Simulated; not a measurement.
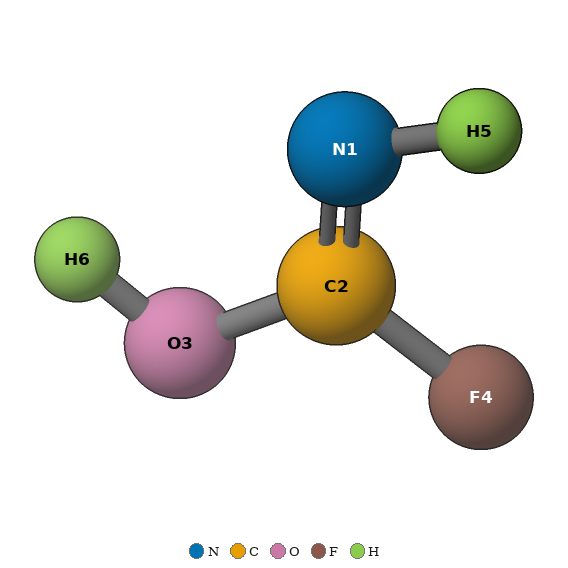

Atoms carry their numbers in the input. Computed geometry: PBE0-D4/def2-TZVP optimisation.

Question: What is the geometry at N1?

Answer: N1 has 2 neighbours (C2 at 1.25, H5 at 1.01 Å); the arrangement is bent.

Question: Describe the coordination of atom 2.

Answer: C2 has 3 neighbours (N1 at 1.25, O3 at 1.32, F4 at 1.33 Å); the arrangement is trigonal planar.

Question: Describe the coordination of atom 3.

Answer: O3 has 2 neighbours (C2 at 1.32, H6 at 0.97 Å); the arrangement is bent.

A run of the PBE0-D4/def2-TZVP relaxation behind this (6 atoms in its input) took 15 s (wall time) on 2 threads of Arm Neoverse V2. The host was shared, and the program was a development build.
